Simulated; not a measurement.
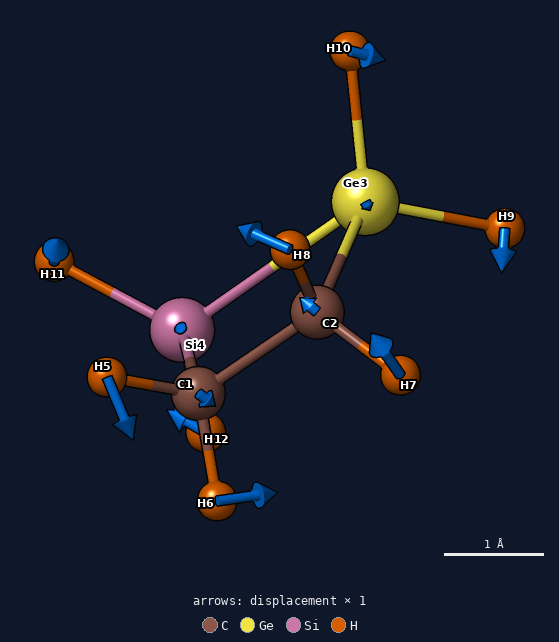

This is a relaxation of C$_{2}$H$_{8}$GeSi. The starting structure is drawn; blue arrows show the displacements, at their true length. The two geometries are superimposed by the best rigid fit.

Style: ball-and-stick. Shown from a free direction.

The start comes from PBE-D4/def2-SVP.

Method: RKS PBE0-D4/def2-TZVP.

The input:
```yaml
crystal:
  periodic: [false, false, false]
  atoms:
    - {symbol: C, position_ang: [-0.975120, 0.160695, -0.732082]}
    - {symbol: C, position_ang: [0.338777, 1.007952, -0.640813]}
    - {symbol: Ge, position_ang: [1.349975, 0.018417, 0.800443]}
    - {symbol: Si, position_ang: [-0.690023, -1.223880, 0.590342]}
    - {symbol: H, position_ang: [-1.133948, -0.260838, -1.746366]}
    - {symbol: H, position_ang: [-1.879133, 0.762066, -0.501963]}
    - {symbol: H, position_ang: [0.151256, 2.062773, -0.357502]}
    - {symbol: H, position_ang: [0.906388, 1.022112, -1.592673]}
    - {symbol: H, position_ang: [1.618362, 0.842649, 2.091592]}
    - {symbol: H, position_ang: [2.694562, -0.608424, 0.335039]}
    - {symbol: H, position_ang: [-0.639380, -2.630166, 0.046431]}
    - {symbol: H, position_ang: [-1.664716, -1.208455, 1.741652]}
basis:
  gaussian: {orbitals: def2-TZVP}
hamiltonian: {xc: pbe0, dispersion: d4}
relax: {f_tol: 0.005, max_steps: 150}
```

Launched with:
```bash
dft run in.yaml --threads 4 --pin off --events-out ev --progress --plain --max-ram 10444MiB
```

> Atoms of which element are displaced furthest, and by how much?

Hydrogen: up to 0.71 Å, against 0.24 Å for carbon.

> What did the optimiser do to the structure, and how much energy did it gain?

The energy falls by 0.098 eV in 15 accepted moves (16 points after the start). The largest force component goes from 0.54 to 0.004 eV/Å. The line search rejected the trial step at point 11 of the run, counted from 0. The largest moves after the best rigid fit, 0.71 Å, are those of H5 and H6. By element the largest moves are H 0.71 Å, C 0.24 Å, Ge 0.11 Å, Si 0.11 Å. Among the contacts that change: C1–Si4 1.936 → 1.903 Å, Ge3–Si4 2.398 → 2.374 Å, C2–Ge3 2.020 → 1.998 Å, Si4–H11 1.509 → 1.490 Å. Among the angles between lasting bonds that change: Ge3–Si4–H12 118.5° → 125.3°, Ge3–Si4–H11 119.1° → 112.4°, Si4–C1–H5 111.9° → 117.6°. Among other motions, torsion angles change about C1–C2 by about 35°, C1–Si4 by about 30°, C2–Ge3 by about 30°.

The PBE0-D4/def2-TZVP relaxation behind this (12 atoms in its input) took 65 s of wall time on 4 threads of Arm Neoverse V1. The host was shared, so the time is rough. The program was a development build.
